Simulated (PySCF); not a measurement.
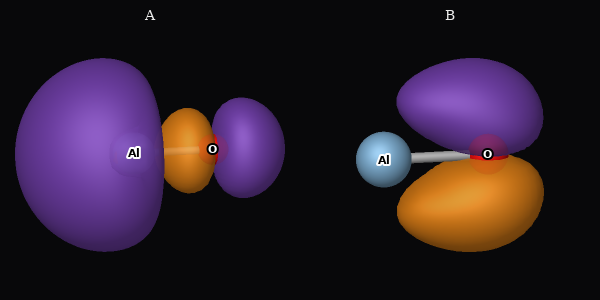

*AlO (charge −1). Two frontier orbitals, each drawn at the value that holds 80 % of its norm (orange and purple are the two phases), in no order; of a degenerate pair one member is drawn.*

These are results of PBE0/aug-cc-pVDZ(-PP), non-relativistic Hamiltonian with scalar-relativistic core potentials where named, at a bond length of 1.649 Å in PySCF 2.14.0, not measurements.

Q: Label each orbital by symmetry, say whether it is occupied, and order them by energy.

A: Orbital B: π, occupied, −1.49 eV; mainly on O (85 %).
Orbital A: σ, occupied, −0.65 eV; mainly on Al (75 %).
